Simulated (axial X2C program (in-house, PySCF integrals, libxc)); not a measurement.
# Relativistic diatomic calculation for TcNa⁻

TcNa⁻, single determinant with M_S = 5/2 and |Λ| = 0. Computed at this level: BHandHLYP, spin-free X2C-1e, Tc dyall-av3z, Na dyall-av3z (cores contracted) (axial X2C program (in-house, PySCF integrals, libxc)).

## Key numbers

- outcome: converged; a filled level lies above zero
- bond length rₑ: 3.150 Å
- ωₑ: 125.8 cm⁻¹
- energy at the minimum: −4447.85105 hartree
- depth below the fragments: 0.74 eV
- largest ⟨S²⟩ along the curve: 8.82
- hardware: 1 thread of Arm Neoverse N1, 98 GiB of memory available, shared host
- wall time: 13 s
- peak memory: 0.46 GiB

## Remarks

The highest filled level (BHandHLYP, up to 0.14 eV) lies above zero. That is common for anions, where the functional's self-interaction leaves the outer electrons unbound; only the finite basis holds them, so such levels depend on it. Limits: 5 of the 10 points asked for were kept.

## The input
```
{"zs": [43, 11], "q": -1, "bas": ["dyall-av3z", "dyall-av3z"], "levels": ["PBE0", "HF", "TPSSh", "BHandHLYP"], "cc": false, "r0": 2.83, "npts": 10, "nst": 2, "ntry": 6, "opt": {"gaunt": 0}}
```

The line is the task of a batch: nuclear charges, charge, bases, the levels to run, a first guess of the distance and further settings. This report covers BHandHLYP without spin-orbit coupling. The log is that of the reference distance 3.164 Å.

Launched within a batch (the task file carries these settings):
```bash
python <driver script> task.json out
```

## Output
```
spin-free X2C-1e  BHandHLYP
basis functions 212  fitting functions 1098  grid points 5088
iter        total energy     max residual
   1      -4447.848742029     1.48e-01
   2      -4447.850855691     2.95e-03
   3      -4447.850928431     1.81e-02
   4      -4447.851038164     2.19e-03
   5      -4447.851043844     8.36e-04
   6      -4447.851046620     5.83e-04
   7      -4447.851047659     6.51e-05
   8      -4447.851047874     5.57e-05
   9      -4447.851047968     7.69e-05
  10      -4447.851048001     2.17e-05
  11      -4447.851048012     1.12e-05
  12      -4447.851048016     1.10e-05
converged
one-electron -6305.01738804  Coulomb 1922.40583579  exact exchange -70.81763357  xc functional -73.53084474  nuclear repulsion 79.10898254
```

## The points of the curve

```csv
R (Å),E (hartree),"dipole (D; origin at the first atom, positive when the second is positive)",highest filled (eV),lowest empty (eV)
2.974,−4447.850312,−10.58,0.14,1.37
3.069,−4447.850903,−10.42,0.11,1.37
3.164,−4447.851048,−10.29,0.07,1.38
3.275,−4447.850770,−10.18,0.02,1.39
3.385,−4447.850162,−10.11,−0.02,1.40
```

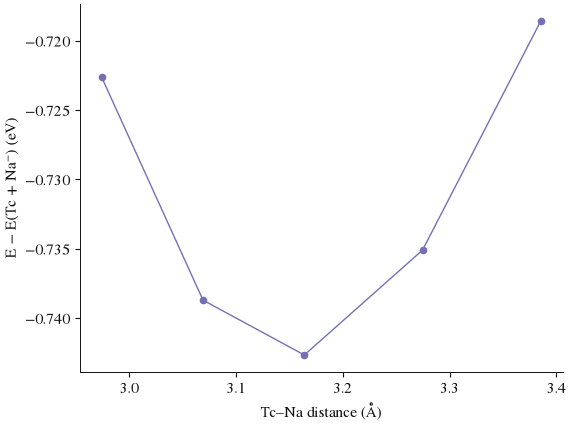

Fig. 1: Energy at 5 bond lengths, for one set of occupations held fixed; the line joins the points. A polynomial of degree 3 through 5 points gives rₑ = 3.150 Å, ωₑ = 125.8 cm⁻¹ and Bₑ = 0.09107 cm⁻¹. The minimum lies 0.74 eV below Tc + Na⁻, each computed as one determinant at the same level.

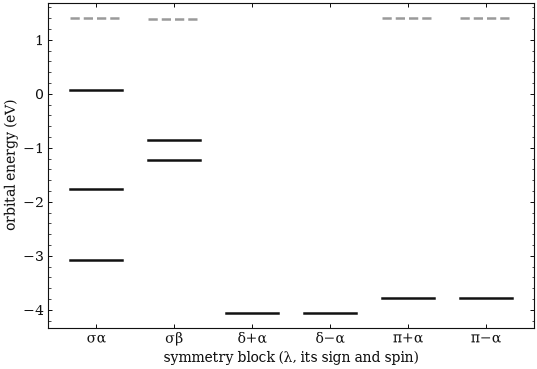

Fig. 2: Orbital energies near the frontier at 3.16 Å, filled (solid) and empty (dashed); a label such as π−α means λ = −1 and α spin. The highest filled orbital (σα; 38 % Na s, 32 % Na p) lies at 0.07 eV, the lowest empty one (σβ; 41 % Na s, 31 % Na p) at 1.38 eV. A filled level above zero is held only by the finite basis .
